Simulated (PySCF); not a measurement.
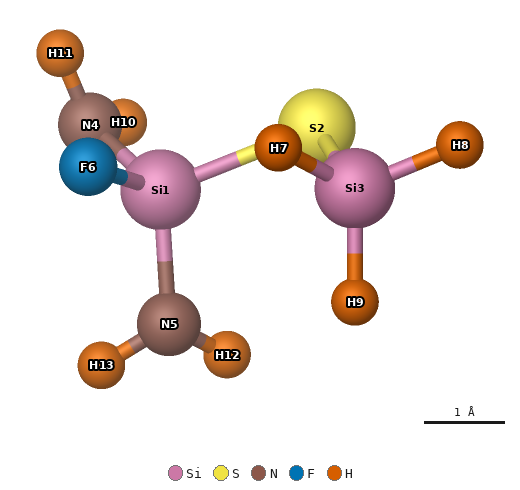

Fig. 1: The structure as given in the input (ball-and-stick view, seen at a tilt; atoms are numbered from 1 in the order of the input). Bond lengths as drawn: F–Si 1.65 Å, H–N 0.99 to 1.01 Å, H–Si 1.43 to 1.44 Å, N–Si 1.70 to 1.74 Å and S–Si 2.15 to 2.16 Å.

# Run report: Si2N2H7SF, geometry relaxation

System: Si2N2H7SF, SMILES N[Si](N)(F)S[SiH3].
Method: PBE0-D3(BJ)/def2-SVP geometry optimisation, gas phase (PySCF 2.14.0).

Log
```
step   0  E = -1189.84337452  max force = 0.033321
step   1  E = -1189.85087044  max force = 0.013747
step   2  E = -1189.85191030  max force = 0.003772
step   3  E = -1189.85243191  max force = 0.003467
step   4  E = -1189.85283618  max force = 0.006636
step   5  E = -1189.85304183  max force = 0.004368
step   6  E = -1189.85318008  max force = 0.000982
step   7  E = -1189.85321527  max force = 0.001153
step   8  E = -1189.85326195  max force = 0.001385
step   9  E = -1189.85327961  max force = 0.000599
step  10  E = -1189.85329686  max force = 0.000673
step  11  E = -1189.85330922  max force = 0.000994
step  12  E = -1189.85332639  max force = 0.000808
step  13  E = -1189.85334118  max force = 0.000335
optimisation converged
```

Trajectory as extended XYZ (Å, eV, eV/Å), 14 frames, from step=0 to step=13
```
13
Properties=species:S:1:pos:R:3:forces:R:3 step=0 energy=-32377.28737
Si    0.6627    0.4266   -0.3390   -0.4430   1.0783  -0.3410
S    -0.1334   -0.0699    1.5931    0.4705   0.1521  -0.0560
Si   -2.1653   -0.6320    1.1366    1.3501   0.3807   0.2428
N     2.1124    1.3918   -0.2884   -1.7134  -0.3487  -0.6633
N     0.6861   -0.9867   -1.2887    0.0033   0.0096   0.7819
F    -0.4056    1.4208   -1.1031    0.3937  -0.2839   0.3605
H    -2.8228    0.5014    0.5432   -0.6842   0.6875  -0.4206
H    -2.6444   -0.9586    2.4584   -0.5894  -0.2491   0.7633
H    -2.1212   -1.7733    0.2680   -0.2211  -0.9077  -0.7027
H     2.8764    1.0151    0.2098    1.2026  -0.4204   0.6743
H     1.9745    2.3684   -0.0688    0.0161   0.2284   0.1007
H     1.0574   -1.8217   -0.8595   -0.0180  -0.2824  -0.0718
H     0.9335   -0.8993   -2.2541    0.2328  -0.0444  -0.6682
13
Properties=species:S:1:pos:R:3:forces:R:3 step=1 energy=-32377.49134
Si    0.5645    0.5357   -0.3793    0.7069  -0.4594   0.3029
S     0.0205   -0.0571    1.6052   -0.2075   0.0294  -0.0390
Si   -1.9831   -0.7376    1.1935    0.0170   0.0859   0.1166
N     2.0101    1.4546   -0.3654   -0.0592   0.2091   0.0298
N     0.6547   -0.9073   -1.2849    0.0274   0.0953  -0.1875
F    -0.5375    1.5220   -1.0108   -0.3002   0.2270  -0.1445
H    -2.7926    0.3528    0.5884   -0.0328   0.0506  -0.0470
H    -2.5589   -1.1022    2.5153   -0.0352  -0.0561   0.0642
H    -2.0071   -1.9145    0.2872    0.0347  -0.1120  -0.0444
H     2.8434    1.0604    0.0600   -0.0398  -0.0433  -0.0939
H     1.9282    2.4371   -0.1186    0.0268  -0.0153  -0.0239
H     0.9101   -1.7774   -0.8335   -0.1101   0.0229   0.0281
H     0.9658   -0.8754   -2.2513   -0.0280  -0.0341   0.0386
13
Properties=species:S:1:pos:R:3:forces:R:3 step=2 energy=-32377.51964
Si    0.5936    0.5486   -0.3633    0.1940  -0.1200   0.0837
S    -0.0128   -0.0176    1.6162   -0.0551   0.0283  -0.0565
Si   -1.9938   -0.7588    1.1976    0.0101   0.0272  -0.0029
N     2.0428    1.4628   -0.3619   -0.0768   0.0113   0.0648
N     0.6294   -0.8833   -1.2895    0.0993   0.0777  -0.0184
F    -0.4960    1.5604   -1.0007   -0.1150   0.0971  -0.0224
H    -2.8187    0.2831    0.5226    0.0059  -0.0062  -0.0099
H    -2.5915   -1.0926    2.5228    0.0125  -0.0088  -0.0017
H    -1.9559   -1.9809    0.3433    0.0039  -0.0269   0.0141
H     2.8817    1.0555    0.0365    0.0195  -0.0244  -0.0620
H     1.9782    2.4466   -0.1171   -0.0030  -0.0205  -0.0146
H     0.8245   -1.7713   -0.8445   -0.0791  -0.0184   0.0110
H     0.9364   -0.8616   -2.2564   -0.0162  -0.0163   0.0150
13
Properties=species:S:1:pos:R:3:forces:R:3 step=3 energy=-32377.53383
Si    0.6057    0.5810   -0.3448   -0.1783   0.1047  -0.0777
S    -0.0463    0.0432    1.6258    0.0319   0.0152   0.0007
Si   -1.9834   -0.7896    1.1841    0.0192  -0.0206  -0.0407
N     2.0745    1.4571   -0.3534   -0.0238  -0.0633   0.0681
N     0.5828   -0.8432   -1.2796    0.1349   0.0079   0.0541
F    -0.4606    1.6328   -0.9774    0.0549  -0.0281   0.0607
H    -2.8194    0.1722    0.4093    0.0195  -0.0204   0.0015
H    -2.6141   -1.0667    2.5081    0.0092   0.0116  -0.0200
H    -1.8639   -2.0687    0.4207   -0.0196   0.0125   0.0259
H     2.9171    1.0204    0.0032    0.0192  -0.0007  -0.0452
H     2.0444    2.4410   -0.1060    0.0007   0.0005  -0.0061
H     0.6937   -1.7472   -0.8379   -0.0550  -0.0105  -0.0115
H     0.8876   -0.8414   -2.2464   -0.0128  -0.0089  -0.0097
13
Properties=species:S:1:pos:R:3:forces:R:3 step=4 energy=-32377.54483
Si    0.6050    0.6276   -0.3222   -0.3413   0.2284  -0.1652
S    -0.0845    0.1185    1.6397    0.0711  -0.0160   0.0502
Si   -1.9554   -0.8335    1.1630    0.0187  -0.0201  -0.0229
N     2.1047    1.4422   -0.3392    0.0123  -0.0754   0.0509
N     0.5212   -0.7876   -1.2644    0.1333  -0.0429   0.0806
F    -0.4224    1.7322   -0.9402    0.1227  -0.1010   0.0795
H    -2.7750    0.0091    0.2458    0.0164  -0.0179   0.0057
H    -2.6546   -1.0151    2.4688   -0.0029   0.0151  -0.0260
H    -1.7404   -2.1787    0.5459   -0.0178   0.0231   0.0101
H     2.9469    0.9632   -0.0427    0.0135   0.0076  -0.0189
H     2.1272    2.4242   -0.0867    0.0107   0.0073  -0.0052
H     0.5238   -1.7017   -0.8302   -0.0188  -0.0117  -0.0195
H     0.8214   -0.8093   -2.2318   -0.0180   0.0035  -0.0193
13
Properties=species:S:1:pos:R:3:forces:R:3 step=5 energy=-32377.55043
Si    0.5931    0.6499   -0.3121   -0.2246   0.1577  -0.1235
S    -0.0930    0.1432    1.6509    0.0536  -0.0227   0.0420
Si   -1.9351   -0.8514    1.1536    0.0020  -0.0073  -0.0006
N     2.1079    1.4341   -0.3338    0.0034  -0.0306   0.0307
N     0.4994   -0.7651   -1.2536    0.1016  -0.0389   0.0618
F    -0.4191    1.7726   -0.9175    0.0876  -0.0803   0.0469
H    -2.7299   -0.0604    0.1722    0.0055  -0.0081   0.0019
H    -2.6789   -0.9875    2.4392   -0.0094   0.0088  -0.0156
H    -1.6870   -2.2197    0.6037   -0.0057   0.0136   0.0002
H     2.9488    0.9351   -0.0692    0.0020   0.0002  -0.0095
H     2.1583    2.4145   -0.0798    0.0142   0.0041  -0.0055
H     0.4620   -1.6808   -0.8247   -0.0074  -0.0058  -0.0149
H     0.7916   -0.7936   -2.2231   -0.0227   0.0094  -0.0140
13
Properties=species:S:1:pos:R:3:forces:R:3 step=6 energy=-32377.55419
Si    0.5779    0.6581   -0.3070    0.0109  -0.0133  -0.0121
S    -0.0819    0.1352    1.6621    0.0095  -0.0134   0.0042
Si   -1.9228   -0.8555    1.1516   -0.0102   0.0013   0.0093
N     2.0968    1.4339   -0.3332   -0.0158   0.0384   0.0115
N     0.5050   -0.7606   -1.2450    0.0505  -0.0094   0.0187
F    -0.4370    1.7787   -0.8984   -0.0027  -0.0101  -0.0109
H    -2.6929   -0.0741    0.1442   -0.0027   0.0048  -0.0058
H    -2.6960   -0.9686    2.4211   -0.0090   0.0030   0.0024
H    -1.6771   -2.2316    0.6227    0.0041  -0.0033  -0.0001
H     2.9394    0.9261   -0.0923   -0.0081  -0.0101  -0.0088
H     2.1627    2.4132   -0.0785    0.0110  -0.0036  -0.0030
H     0.4621   -1.6787   -0.8222   -0.0132   0.0065  -0.0022
H     0.7817   -0.7850   -2.2194   -0.0242   0.0092  -0.0032
13
Properties=species:S:1:pos:R:3:forces:R:3 step=7 energy=-32377.55515
Si    0.5765    0.6539   -0.3048    0.0593  -0.0466   0.0218
S    -0.0716    0.1183    1.6655   -0.0035  -0.0092  -0.0075
Si   -1.9224   -0.8544    1.1536   -0.0107   0.0082   0.0060
N     2.0898    1.4403   -0.3330   -0.0163   0.0377   0.0064
N     0.5181   -0.7640   -1.2444    0.0388  -0.0017   0.0036
F    -0.4489    1.7659   -0.8907   -0.0300   0.0161  -0.0246
H    -2.6798   -0.0659    0.1419   -0.0015   0.0037  -0.0043
H    -2.7037   -0.9561    2.4193   -0.0038   0.0013   0.0048
H    -1.6903   -2.2334    0.6269    0.0054  -0.0061   0.0010
H     2.9364    0.9340   -0.1036   -0.0046  -0.0092  -0.0088
H     2.1553    2.4189   -0.0760    0.0042  -0.0045   0.0002
H     0.4772   -1.6842   -0.8265   -0.0161   0.0058   0.0026
H     0.7815   -0.7821   -2.2225   -0.0212   0.0044  -0.0013
13
Properties=species:S:1:pos:R:3:forces:R:3 step=8 energy=-32377.55642
Si    0.5786    0.6420   -0.2990    0.0712  -0.0517   0.0459
S    -0.0499    0.0794    1.6711   -0.0165   0.0009  -0.0159
Si   -1.9226   -0.8520    1.1580   -0.0095   0.0149  -0.0005
N     2.0757    1.4572   -0.3305   -0.0042   0.0082  -0.0036
N     0.5497   -0.7714   -1.2447    0.0292   0.0050  -0.0164
F    -0.4730    1.7342   -0.8740   -0.0441   0.0397  -0.0271
H    -2.6491   -0.0536    0.1312    0.0006  -0.0022   0.0015
H    -2.7209   -0.9204    2.4155    0.0054  -0.0023   0.0050
H    -1.7208   -2.2415    0.6458    0.0045  -0.0050   0.0014
H     2.9334    0.9565   -0.1329    0.0027  -0.0009  -0.0068
H     2.1368    2.4333   -0.0645   -0.0092  -0.0027   0.0074
H     0.5027   -1.6962   -0.8386   -0.0177   0.0005   0.0095
H     0.7775   -0.7765   -2.2317   -0.0123  -0.0043  -0.0003
13
Properties=species:S:1:pos:R:3:forces:R:3 step=9 energy=-32377.55690
Si    0.5822    0.6382   -0.2976    0.0236  -0.0255   0.0249
S    -0.0453    0.0691    1.6710   -0.0135   0.0060  -0.0124
Si   -1.9240   -0.8515    1.1597   -0.0017   0.0097   0.0017
N     2.0730    1.4635   -0.3283    0.0059  -0.0084  -0.0066
N     0.5628   -0.7735   -1.2455    0.0308   0.0035  -0.0120
F    -0.4776    1.7251   -0.8713   -0.0223   0.0214  -0.0105
H    -2.6408   -0.0563    0.1237   -0.0007  -0.0019   0.0015
H    -2.7270   -0.9043    2.4152    0.0058  -0.0023   0.0025
H    -1.7297   -2.2469    0.6601    0.0019  -0.0010  -0.0012
H     2.9355    0.9653   -0.1461    0.0035   0.0035  -0.0036
H     2.1314    2.4378   -0.0560   -0.0096  -0.0002   0.0085
H     0.5027   -1.6990   -0.8432   -0.0154  -0.0001   0.0079
H     0.7748   -0.7764   -2.2358   -0.0082  -0.0046  -0.0006
13
Properties=species:S:1:pos:R:3:forces:R:3 step=10 energy=-32377.55737
Si    0.5871    0.6347   -0.2985   -0.0346   0.0080  -0.0122
S    -0.0444    0.0649    1.6681   -0.0059   0.0106   0.0002
Si   -1.9271   -0.8490    1.1617    0.0072  -0.0016   0.0046
N     2.0725    1.4685   -0.3262    0.0112  -0.0159  -0.0090
N     0.5786   -0.7771   -1.2459    0.0312   0.0004  -0.0002
F    -0.4788    1.7170   -0.8749    0.0107  -0.0091   0.0122
H    -2.6408   -0.0582    0.1205   -0.0020   0.0004   0.0004
H    -2.7289   -0.8923    2.4183    0.0029  -0.0011  -0.0009
H    -1.7367   -2.2486    0.6712   -0.0022   0.0037  -0.0045
H     2.9400    0.9739   -0.1592    0.0016   0.0051   0.0010
H     2.1260    2.4405   -0.0453   -0.0042   0.0014   0.0064
H     0.4961   -1.7015   -0.8449   -0.0121   0.0003   0.0025
H     0.7743   -0.7818   -2.2394   -0.0038  -0.0020  -0.0004
13
Properties=species:S:1:pos:R:3:forces:R:3 step=11 energy=-32377.55770
Si    0.5903    0.6321   -0.3008   -0.0511   0.0211  -0.0296
S    -0.0454    0.0667    1.6655   -0.0013   0.0106   0.0097
Si   -1.9298   -0.8450    1.1633    0.0098  -0.0076   0.0050
N     2.0726    1.4707   -0.3258    0.0079  -0.0110  -0.0103
N     0.5925   -0.7818   -1.2444    0.0270  -0.0032   0.0079
F    -0.4789    1.7104   -0.8811    0.0235  -0.0210   0.0206
H    -2.6460   -0.0543    0.1238   -0.0026   0.0021  -0.0001
H    -2.7272   -0.8891    2.4225    0.0000  -0.0003  -0.0021
H    -1.7406   -2.2445    0.6717   -0.0039   0.0047  -0.0055
H     2.9435    0.9790   -0.1681   -0.0002   0.0023   0.0044
H     2.1223    2.4410   -0.0382    0.0017   0.0012   0.0029
H     0.4881   -1.7037   -0.8428   -0.0102  -0.0003  -0.0019
H     0.7766   -0.7904   -2.2399   -0.0006   0.0013  -0.0011
13
Properties=species:S:1:pos:R:3:forces:R:3 step=12 energy=-32377.55817
Si    0.5939    0.6290   -0.3047   -0.0416   0.0239  -0.0327
S    -0.0489    0.0751    1.6627    0.0023   0.0061   0.0160
Si   -1.9333   -0.8372    1.1656    0.0079  -0.0096   0.0032
N     2.0735    1.4715   -0.3271   -0.0009   0.0023  -0.0109
N     0.6134   -0.7903   -1.2393    0.0168  -0.0106   0.0141
F    -0.4780    1.7010   -0.8924    0.0226  -0.0214   0.0204
H    -2.6577   -0.0435    0.1339   -0.0025   0.0035   0.0001
H    -2.7228   -0.8912    2.4292   -0.0029   0.0004  -0.0021
H    -1.7441   -2.2332    0.6636   -0.0035   0.0037  -0.0048
H     2.9476    0.9827   -0.1797   -0.0018  -0.0041   0.0084
H     2.1196    2.4398   -0.0320    0.0085   0.0003  -0.0030
H     0.4718   -1.7068   -0.8369   -0.0081  -0.0014  -0.0059
H     0.7829   -0.8057   -2.2372    0.0033   0.0069  -0.0028
13
Properties=species:S:1:pos:R:3:forces:R:3 step=13 energy=-32377.55857
Si    0.5962    0.6263   -0.3084   -0.0120   0.0138  -0.0172
S    -0.0534    0.0864    1.6614    0.0033  -0.0006   0.0125
Si   -1.9367   -0.8283    1.1677    0.0024  -0.0052   0.0002
N     2.0749    1.4699   -0.3303   -0.0078   0.0122  -0.0099
N     0.6320   -0.7994   -1.2322    0.0061  -0.0147   0.0138
F    -0.4766    1.6923   -0.9040    0.0088  -0.0098   0.0113
H    -2.6717   -0.0277    0.1486   -0.0017   0.0032   0.0003
H    -2.7175   -0.8991    2.4357   -0.0035   0.0005  -0.0007
H    -1.7464   -2.2178    0.6481   -0.0014   0.0011  -0.0024
H     2.9497    0.9814   -0.1866   -0.0030  -0.0083   0.0098
H     2.1209    2.4374   -0.0325    0.0103  -0.0011  -0.0074
H     0.4544   -1.7099   -0.8303   -0.0071  -0.0013  -0.0073
H     0.7922   -0.8205   -2.2315    0.0056   0.0100  -0.0030
```

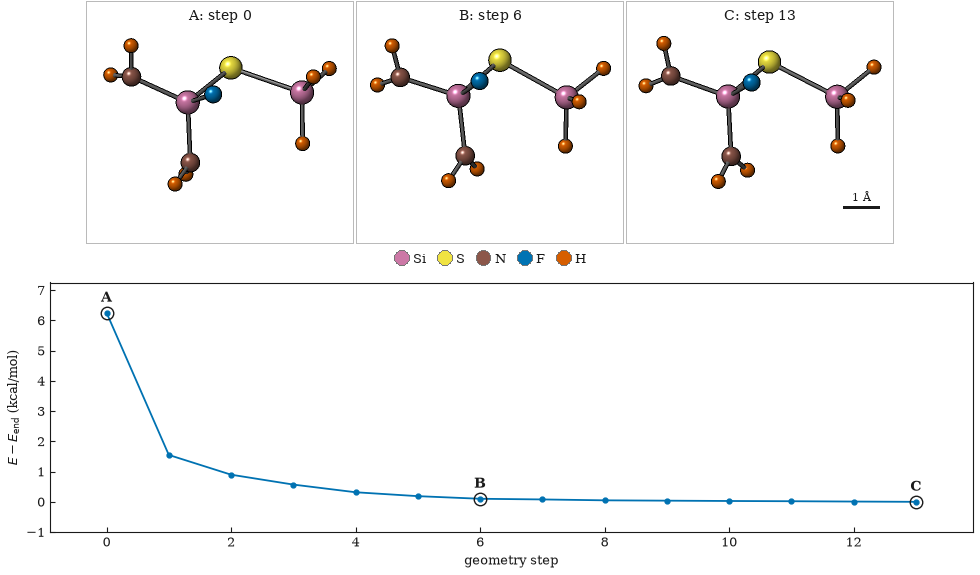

Fig. 2: Frames of the relaxation (ball-and-stick view, seen at a tilt) above the curves, on which the letters mark them (steps are counted from 0).

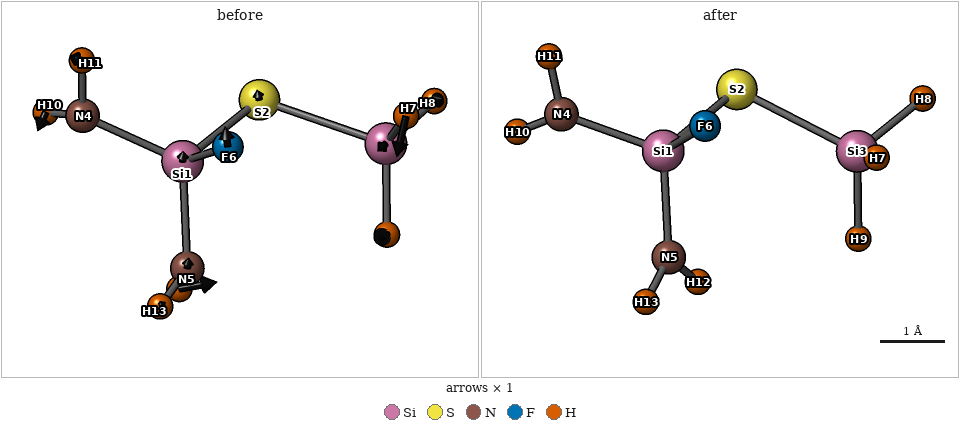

Fig. 3: Before (left) and after (right) the relaxation, at one scale (ball-and-stick view, seen at a tilt). The black arrows give the displacements, at true length. The energy falls by 6.25 kcal/mol in 13 geometry steps. The largest force component goes from 1.7 to 0.017 eV/Å. The atom that moves furthest after the best rigid fit is H7 (0.67 Å). By element the largest moves are H 0.67 Å, F 0.34 Å, Si 0.20 Å, N 0.18 Å, S 0.18 Å. Among the contacts that change: Si3–H9 1.435 → 1.496 Å, Si3–H7 1.438 → 1.490 Å, Si1–N4 1.742 → 1.703 Å, N4–H10 0.987 → 1.012 Å. Among the angles that change: N5–Si1–F6 104.5° → 111.4°, S2–Si3–H8 100.2° → 106.5°, Si1–N5–H13 118.0° → 123.9°. (Atoms are counted from 1 in the order of the input.)

The run was set up as follows.

The input
```
{"job": {"xc": "PBE0", "basis": "def2-SVP", "d3": "d3bj", "grid": 2, "kind": "geom", "shake": 0.01}, "charge": 0, "multiplicity": 1}
Si     0.662748     0.426646    -0.338978
S     -0.133421    -0.069867     1.593066
Si    -2.165329    -0.631988     1.136648
N      2.112355     1.391778    -0.288406
N      0.686100    -0.986694    -1.288671
F     -0.405545     1.420767    -1.103139
H     -2.822816     0.501399     0.543213
H     -2.644453    -0.958574     2.458444
H     -2.121216    -1.773283     0.267958
H      2.876368     1.015071     0.209767
H      1.974455     2.368382    -0.068842
H      1.057421    -1.821707    -0.859534
H      0.933542    -0.899301    -2.254121
```

The first line tells a small driver script what to run in PySCF; the rest is the geometry in Å.

Launch command:
```bash
OMP_NUM_THREADS=1 python <driver script> task.json out
```

Summary

| quantity | value |
| --- | --- |
| outcome | converged |
| total energy | −1189.853341 hartree |
| dipole moment | 2.43 D |
| point group | C1 |
| hardware | 1 CPU thread, shared host |
| wall time | 3.3 min |
| peak memory | 0.71 GiB |

Hardware: one thread of Arm Neoverse N1. The machine was shared with other jobs.
